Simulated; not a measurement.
# SnS2F (element-swapped structure): how the settings move a single-point run

Question: which choices in the input matter for SnS2F (element-swapped structure)?

Computed with an electronic-structure code (reference: DFT PBE, plane waves, PAW, scalar-relativistic, no spin polarisation, unless a step's input says otherwise).

**1. The system as given**

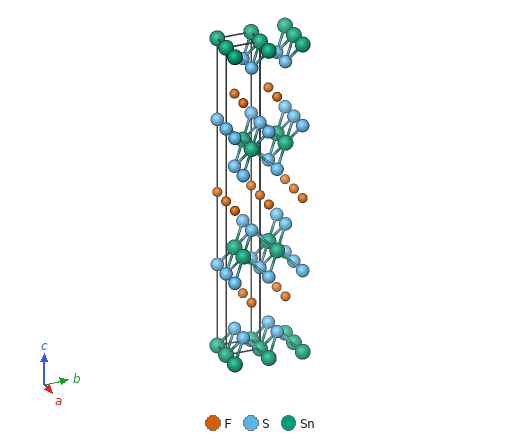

Start, viewed slightly off an axis; fluorine orange, sulfur blue, tin teal. 2×2×1 cells are drawn. Atoms on the faces are drawn again on the opposite ones. The cell drawn here is the conventional one.

Structure file:

```xyz
4
Lattice="3.3019 0.0000 0.0000 -1.6510 2.8595 0.0000 -1.6510 0.9532 7.6805" Properties=species:S:1:pos:R:3 pbc="T T T"
F     0.0000    1.9064    3.8402
S    -1.6510    2.8595    6.0829
S     1.6510    0.9532    1.5975
Sn    0.0000    0.0000    0.0000
```

**2. Reference**

input.yaml

```yaml
crystal:
  lattice:
    - [3.301914, 0.0, 0.0]
    - [-1.650957, 2.859547, 0.0]
    - [-1.650957, 0.953182, 7.680476]
  atoms:
    - { symbol: F, position: [0.5, 0.5, 0.5] }
    - { symbol: S, position: [0.264, 0.736, 0.792] }
    - { symbol: S, position: [0.736, 0.264, 0.208] }
    - { symbol: Sn, position: [0.0, 0.0, 0.0] }
  symmetry: { tolerance: 0.0003 }
kpoints:
  mp_grid: { grid: [6, 6, 6], shift: [0, 0, 0] }
magnetization:
  spin_polarized: false
scf:
  occupations: { method: fermi_dirac }
hamiltonian:
  pseudopotentials: { kind: paw }
  xc: pbe
basis:
  ecutwfc: 420
output:
  forces: true
  stress: true
  eigenvalues: true
```

Command:

```
$ dft run input.yaml --threads 1 --pin off --max-ram 2560MiB --backend cpu --events-out ev --progress --plain --runs-dir out
```

The log of the run, shortened:

```text
Warning: crystal.lattice misses the space group found at crystal.symmetry.tolerance 3.0e-4 in a digit that the deck types, which is why this is a warning: making the lattice exact moves one of its numbers by a whole unit of that number's last typed decimal, or more. The operation that it [...]
Warning: RAYON_NUM_THREADS=1 ignored (pool sized by the plan → 1); use --threads N
[...]
Pseudopotentials: kind: paw
Pseudopotential: F, paw, valence charge 7, recommended cutoff 420 eV (normal), F.paw
Pseudopotential: S, paw, valence charge 6, recommended cutoff 420 eV (normal), S.paw
Pseudopotential: Sn, paw, valence charge 14, recommended cutoff 420 eV (normal), Sn.paw
Functional definition: PBE
[...]
Crystal: 4 atoms, lattice volume = 72.519 Å³
Basis set: ecut = 420 eV, 1423 PW (Γ), exchange–correlation on 48×48×108 points (8 copies of the dense FFT grid, shifted against one another)
Bands: 21, of which v1, the nominal top of the filled ones, is band 17 counted from 1 (16 counted from 0)
Symmetry: 12 space group operations
Space group: R-3m (ITA 166), of the structure as read, at distance tolerance 1.3e-3 Å
k-points: 32 of 216
[...]
SCF iter   1: F=—  HF=-8633.995910 eV  |F-HF|=—  |Δ(HF+E_count)|=         —  Δρ=8.34e-3  dr2=7.93e-2  ethr=1.77e-3  ⟨swp⟩=6.7  Hψ=3649  notcnv=0
[...]
SCF iter   7: F=-8633.990992 eV  HF=-8633.990992 eV  |F-HF|=2.39e-9  |Δ(HF+E_count)|=   6.13e-8  Δρ=3.87e-6  dr2=6.70e-9  ethr=3.03e-10  ⟨swp⟩=6.1  Hψ=3037  notcnv=0
[...]
SCF converged after 7 iterations
Free energy (F): -8633.990992 eV
[...]
E sigma→0 (E₀):  -8633.914278 eV
Entropy (-TS):   -0.153428 eV (-38.357 meV/atom)
Fermi energy:    6.240495 eV
[...]
--- Forces (eV/Å), atoms counted from 1 ---
  atom   1  F      0.00000000     0.00000000     0.00000000
  atom   2  S      0.00000000     0.00000003    -1.35070622
  atom   3  S     -0.00000000    -0.00000003     1.35070622
  atom   4  Sn     0.00000000     0.00000000     0.00000000
[...]
--- Stress (GPa, compression-positive) ---
       17.770003       0.000000       0.000000
        0.000000      17.770003       0.000000
        0.000000       0.000000       1.871372
  P = ⅓ Tr σ = 12.4705 GPa (124.705 kbar)
--- Band table (eV; the first three rows and the last of 32) ---
  k-point 0: bands = ["-15.1085", "-15.1085", "-15.0229", "-14.9449", "-14.9449", "-13.1149", "-8.9687", "-7.0554", "-0.0669", "3.4217", "5.8468", "5.8468", "6.1909", "6.1909", "6.3300", "6.4451", "6.4451", "9.7826", "11.0621", "12.6660", "12.6660"]
[...]
```

It took 3.2 s on 1 thread of Arm Neoverse V1, shared host; peak memory 0.34 GiB.

**3. Changed: mp_grid.shift [0.5, 0.5, 0.5], accuracy medium**

Changes to input.yaml since step 2:

```diff
@@ -12,3 +12,3 @@
 kpoints:
-  mp_grid: { grid: [6, 6, 6], shift: [0, 0, 0] }
+  mp_grid: { grid: [6, 6, 6], shift: [0.5, 0.5, 0.5] }
 magnetization:
@@ -26 +26,2 @@
   eigenvalues: true
+accuracy: medium
```

Command:

```
$ dft run input.yaml --threads 1 --pin off --max-ram 2560MiB --backend cpu --events-out ev --progress --plain --runs-dir out
```

The log of the run, shortened:

```text
Warning: crystal.lattice misses the space group found at crystal.symmetry.tolerance 3.0e-4 in a digit that the deck types, which is why this is a warning: making the lattice exact moves one of its numbers by a whole unit of that number's last typed decimal, or more. The operation that it [...]
Warning: crystal.symmetry: narrowed to the stabiliser of the k-point mesh — unitary ops 12 → 4; excluded 8 operations that carry a point of the 6×6×6 mesh (shift [0.5, 0.5, 0.5]) off the mesh (the run samples exactly the mesh kpoints.mp_grid names, as under crystal.symmetry.detect: false, [...]
Warning: RAYON_NUM_THREADS=1 ignored (pool sized by the plan → 1); use --threads N
[...]
[... 5 set-up lines as earlier in the session ...]
[...]
Crystal: 4 atoms, lattice volume = 72.519 Å³
Basis set: ecut = 420 eV, 1423 PW (Γ), exchange–correlation on 48×48×108 points (8 copies of the dense FFT grid, shifted against one another)
[...]
Symmetry: 4 space group operations
k-points: 63 of 216
[...]
SCF iter   1: F=—  HF=-8633.967311 eV  |F-HF|=—  |Δ(HF+E_count)|=         —  Δρ=3.83e-3  dr2=5.63e-3  ethr=1.77e-3  ⟨swp⟩=6.5  Hψ=7154  notcnv=0
[...]
SCF iter   7: F=-8633.966219 eV  HF=-8633.966219 eV  |F-HF|=3.75e-8  |Δ(HF+E_count)|=   1.29e-8  Δρ=7.31e-6  dr2=4.63e-8  ethr=3.03e-10  ⟨swp⟩=3.7  Hψ=5131  notcnv=0
[...]
SCF converged after 7 iterations
Free energy (F): -8633.966219 eV
[...]
E sigma→0 (E₀):  -8633.885764 eV
Entropy (-TS):   -0.160911 eV (-40.228 meV/atom)
Fermi energy:    6.183275 eV
[...]
--- Forces (eV/Å), atoms counted from 1 ---
  atom   1  F     -0.00000000     0.00000000     0.00000000
  atom   2  S     -0.00118417     0.00068371    -1.30104545
  atom   3  S      0.00118417    -0.00068371     1.30104545
  atom   4  Sn     0.00000000     0.00000000     0.00000000
[...]
--- Stress (GPa, compression-positive) ---
       18.662675      -0.625194       0.050251
       -0.625194      17.940764      -0.029012
        0.050252      -0.029013       1.299654
  P = ⅓ Tr σ = 12.6344 GPa (126.344 kbar)
--- Band table (eV; the first three rows and the last of 63) ---
  k-point 0: bands = ["-15.1061", "-15.0536", "-14.9719", "-14.9480", "-14.9242", "-13.1676", "-8.6314", "-6.7401", "0.0398", "3.6228", "4.5955", "4.7124", "5.6855", "5.7203", "6.0603", "6.1890", "6.3526", "10.1860", "12.0268", "12.1424", "13.0360"]
[...]
```

Run time: 5 s. Hardware: 1 thread of Arm Neoverse V1, shared host; peak memory 0.37 GiB.

Changing the k-point mesh and accuracy level moves the energy by +6.2 meV/atom, and the largest force goes from 1.35 to 1.30 eV/Å. Cost: 5 s against 3.2 s.

**4. Changed: lower_state_search standard**

Changes to input.yaml since step 2:

```diff
@@ -17,2 +17,3 @@
   occupations: { method: fermi_dirac }
+  lower_state_search: standard
 hamiltonian:
```

Command:

```
$ dft run input.yaml --threads 1 --pin off --max-ram 2560MiB --backend cpu --events-out ev --progress --plain --runs-dir out
```

The log of the run, shortened:

```text
Warning: crystal.lattice misses the space group found at crystal.symmetry.tolerance 3.0e-4 in a digit that the deck types, which is why this is a warning: making the lattice exact moves one of its numbers by a whole unit of that number's last typed decimal, or more. The operation that it [...]
Warning: RAYON_NUM_THREADS=1 ignored (pool sized by the plan → 1); use --threads N
[...]
[... 5 set-up lines as earlier in the session ...]
[...]
Crystal: 4 atoms, lattice volume = 72.519 Å³
Basis set: ecut = 420 eV, 1423 PW (Γ), exchange–correlation on 48×48×108 points (8 copies of the dense FFT grid, shifted against one another)
Bands: 21, of which v1, the nominal top of the filled ones, is band 17 counted from 1 (16 counted from 0)
[... 1 set-up line as earlier in the session ...]
[...]
SCF iter   7: F=-8633.990992 eV  HF=-8633.990992 eV  |F-HF|=2.39e-9  |Δ(HF+E_count)|=   6.13e-8  Δρ=3.87e-6  dr2=6.70e-9  ethr=3.03e-10  ⟨swp⟩=6.1  Hψ=3037  notcnv=0
[...]
SCF converged after 7 iterations
Free energy (F): -8633.990992 eV
[...]
E sigma→0 (E₀):  -8633.914278 eV
Entropy (-TS):   -0.153428 eV (-38.357 meV/atom)
Fermi energy:    6.240495 eV
[...]
--- Forces (eV/Å), atoms counted from 1 ---
  atom   1  F      0.00000000     0.00000000     0.00000000
  atom   2  S      0.00000000     0.00000003    -1.35070622
  atom   3  S     -0.00000000    -0.00000003     1.35070622
  atom   4  Sn     0.00000000     0.00000000     0.00000000
[...]
--- Stress (GPa, compression-positive) ---
       17.770003       0.000000       0.000000
        0.000000      17.770003       0.000000
        0.000000       0.000000       1.871372
  P = ⅓ Tr σ = 12.4705 GPa (124.705 kbar)
--- Band table (eV; the first three rows and the last of 32) ---
  k-point 0: bands = ["-15.1085", "-15.1085", "-15.0229", "-14.9449", "-14.9449", "-13.1149", "-8.9687", "-7.0554", "-0.0669", "3.4217", "5.8468", "5.8468", "6.1909", "6.1909", "6.3300", "6.4451", "6.4451", "9.7826", "11.0621", "12.6660", "12.6660"]
[...]
```

Wall time 3.8 s (1 thread of Arm Neoverse V1, shared host); peak memory 0.34 GiB.

The changed input (search for lower states) leaves the energy the same to the digits printed.

**5. Variant: symmetry.detect false, tolerance left out**

Changes to input.yaml since step 2:

```diff
@@ -10,3 +10,3 @@
     - { symbol: Sn, position: [0.0, 0.0, 0.0] }
-  symmetry: { tolerance: 0.0003 }
+  symmetry: { detect: false }
 kpoints:
```

Command:

```
$ dft run input.yaml --threads 1 --pin off --max-ram 2560MiB --backend cpu --events-out ev --progress --plain --runs-dir out
```

The log of the run, shortened:

```text
Warning: RAYON_NUM_THREADS=1 ignored (pool sized by the plan → 1); use --threads N
[...]
[... 5 set-up lines as earlier in the session ...]
[...]
Crystal: 4 atoms, lattice volume = 72.519 Å³
Basis set: ecut = 420 eV, 1423 PW (Γ), exchange–correlation on 48×48×108 points (8 copies of the dense FFT grid, shifted against one another)
Bands: 21, of which v1, the nominal top of the filled ones, is band 17 counted from 1 (16 counted from 0)
Symmetry: 1 space group operations
k-points: 112 of 216 (time reversal used)
[...]
SCF converged after 7 iterations
Free energy (F): -8633.990992 eV
[...]
E sigma→0 (E₀):  -8633.914278 eV
Entropy (-TS):   -0.153428 eV (-38.357 meV/atom)
Fermi energy:    6.240495 eV
[...]
--- Forces (eV/Å), atoms counted from 1 ---
  atom   1  F     -0.00000042     0.00000004    -0.00000016
  atom   2  S     -0.00000149    -0.00000830    -1.35070621
  atom   3  S      0.00000113     0.00000875     1.35070604
  atom   4  Sn     0.00000085    -0.00000065     0.00000065
[...]
--- Stress (GPa, compression-positive) ---
       17.770077       0.000009       0.000010
        0.000009      17.769932       0.000056
        0.000010       0.000056       1.871373
  P = ⅓ Tr σ = 12.4705 GPa (124.705 kbar)
--- Band table (eV; the first three rows and the last of 112) ---
  k-point 0: bands = ["-15.1085", "-15.1085", "-15.0229", "-14.9449", "-14.9449", "-13.1149", "-8.9687", "-7.0554", "-0.0669", "3.4217", "5.8468", "5.8468", "6.1909", "6.1909", "6.3300", "6.4451", "6.4451", "9.7826", "11.0621", "12.6660", "12.6660"]
[...]
```

Wall time 15 s (1 thread of Arm Neoverse V1, shared host); peak memory 0.44 GiB.

Energy and cycle count are those of the reference, so the change (use of symmetry) left the result and the number of cycles as they were. Cost: 15 s against 3.2 s.

**6. Variant: starting moments, spin_polarized true, pseudopotentials.kind nc, pseudopotentials.accuracy standard, xc_grid 3**

input.yaml

```yaml
crystal:
  lattice:
    - [3.301914, 0.0, 0.0]
    - [-1.650957, 2.859547, 0.0]
    - [-1.650957, 0.953182, 7.680476]
  atoms:
    - { symbol: F, position: [0.5, 0.5, 0.5], spin: 3.0 }
    - { symbol: S, position: [0.264, 0.736, 0.792], spin: 2.0 }
    - { symbol: S, position: [0.736, 0.264, 0.208], spin: 2.0 }
    - { symbol: Sn, position: [0.0, 0.0, 0.0], spin: 3.0 }
  symmetry: { tolerance: 0.0003 }
kpoints:
  mp_grid: { grid: [6, 6, 6], shift: [0, 0, 0] }
magnetization:
  spin_polarized: true
scf:
  occupations: { method: fermi_dirac }
hamiltonian:
  pseudopotentials: { kind: nc, accuracy: standard }
  xc: pbe
basis:
  ecutwfc: 420
  xc_grid: 3
output:
  forces: true
  stress: true
  eigenvalues: true
  write_density: true
  write_potential: true
  elf: true
  volumetric_format: npy
```

Command:

```
$ dft run input.yaml --threads 1 --pin off --max-ram 2560MiB --backend cpu --events-out ev --progress --plain --runs-dir out
```

The log of the run, shortened:

```text
Warning: crystal.lattice misses the space group found at crystal.symmetry.tolerance 3.0e-4 in a digit that the deck types, which is why this is a warning: making the lattice exact moves one of its numbers by a whole unit of that number's last typed decimal, or more. The operation that it [...]
Warning: basis.ecutwfc = 420 eV is below the records' recommended 1142.878222 eV, and the density's cutoff is lower with it unless basis.ecutrho_ratio is high enough to keep the records' density cutoff: compare with a run at a higher cutoff
Warning: RAYON_NUM_THREADS=1 ignored (pool sized by the plan → 1); use --threads N
[...]
Pseudopotentials: kind: nc
Pseudopotential: F, nc, valence charge 7, recommended cutoff 1142.878222 eV (normal), F.nc.paw (PseudoDojo's, or run here from an input of PseudoDojo's; its table is named by hamiltonian.pseudopotentials.accuracy)
Pseudopotential: S, nc, valence charge 6, recommended cutoff 770 eV (normal), S.nc.paw (PseudoDojo's, or run here from an input of PseudoDojo's; its table is named by hamiltonian.pseudopotentials.accuracy)
[...]
SCF iter  18: F=-3355.409683 eV  HF=-3355.409683 eV  |F-HF|=3.24e-9  |Δ(HF+E_count)|=   9.81e-9  Δρ=1.51e-6 (↑1.01e-6 ↓1.51e-6)  dr2=7.24e-9  dr2_m=5.16e-10  M=0.608 μB ∫|m|=0.633 μB  ethr=1.46e-10  ⟨swp⟩=8.1  Hψ=8410  notcnv=0
[...]
SCF converged after 18 iterations
Magnetization: 0.6084 μB (16.8042 up, 16.1958 down)
Absolute magnetization: 0.6334 μB (∫|ρ↑−ρ↓|)
Spin contamination: 0.0140 ħ² per cell (⟨S²⟩ above its minimum at these occupations)
Per-site moments (μB) at R_I (Å): [(0.4129674183282558, 1.2141745262716472), (0.0802443632112882, 1.0259854382672973), (0.08024436321128811, 1.0259854382672973), (-0.002090966368824865, 1.0259854382672973)]
Free energy (F): -3355.409683 eV
[...]
E sigma→0 (E₀):  -3355.348099 eV
Entropy (-TS):   -0.123167 eV (-30.792 meV/atom)
Fermi energy:    6.627589 eV
[...]
--- Forces (eV/Å), atoms counted from 1 ---
  atom   1  F     -0.00000000     0.00000000     0.00000000
  atom   2  S      0.00000000     0.00000003    -1.39929518
  atom   3  S      0.00000000    -0.00000003     1.39929518
  atom   4  Sn    -0.00000000     0.00000000     0.00000000
[...]
--- Stress (GPa, compression-positive) ---
       17.911004       0.000000       0.000000
       -0.000000      17.911004       0.000000
       -0.000000       0.000000       1.746940
  P = ⅓ Tr σ = 12.5230 GPa (125.230 kbar)
--- Band table (eV; the first three rows and the last of 64) ---
[... band rows left out ...]
[...]
```

It took 14 s on 1 thread of Arm Neoverse V1, shared host; peak memory 0.37 GiB.

Total energies don't compare across a change of potentials; the absolute moment goes from 0.00 to 0.63 μB and the largest force goes from 1.35 to 1.40 eV/Å. The spin polarisation and numerical grids changed too. The cutoff is far under what these potentials recommend, so these values carry a basis error that can be large.

**7. All runs together**

| run | ending | energy change | pressure (GPa) | gap (eV) | abs. moment (μB) | force (eV/Å) | cycles | time |
| --- | --- | --- | --- | --- | --- | --- | --- | --- |
| reference | converged | 0 | 12.5 | 0.00 | 0.00 | 1.35 | 7 | 3.2 s |
| 1: mp_grid.shift [0.5, 0.5, 0.5], accuracy medium | converged | +6.2 meV/atom | 12.6 | 0.00 | 0.00 | 1.30 | 7 | 5 s |
| 2: lower_state_search standard | converged | 0.0 meV/atom | 12.5 | 0.00 | 0.00 | 1.35 | 7 | 3.8 s |
| 3: symmetry.detect false, tolerance left out | converged | 0.0 meV/atom | 12.5 | 0.00 | 0.00 | 1.35 | 7 | 15 s |
| 4: starting moments, spin_polarized true, pseudopotentials.kind nc, pseudopotentials.accuracy standard, xc_grid 3 | converged | not comparable | 12.5 | - | 0.63 | 1.40 | 18 | 14 s |

Times don't compare one to one where runs were asked for different outputs or read a saved state (see the inputs); cycles may leave out searches for a lower state.

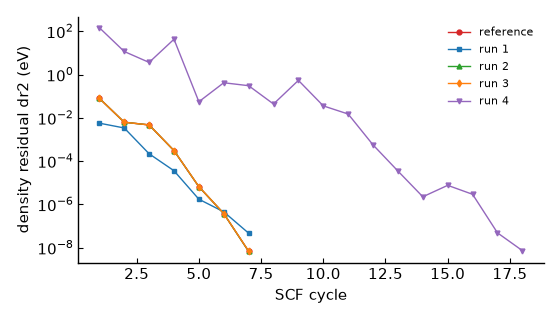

Residual by cycle in the longest SCF loop of each run; runs are numbered as in the table.

**Reading.** Of the converged runs whose energies compare with the reference's, «mp_grid.shift [0.5, 0.5, 0.5], accuracy medium» moves the energy most (+6.2 meV/atom). Run 4 ran under the cutoff that the potentials recommend, as the log warns, so basis error is mixed into its values, and swamps them where the cutoff is far short. The structure is not at rest: the sound run finds 12 GPa, so these are no properties of the relaxed crystal. 

Caveats on the reference run: it is run without spin, though an odd electron count or open d shells could carry moments; its mesh is coarse for a cell with so small a gap or none; the structure is made up and not relaxed.
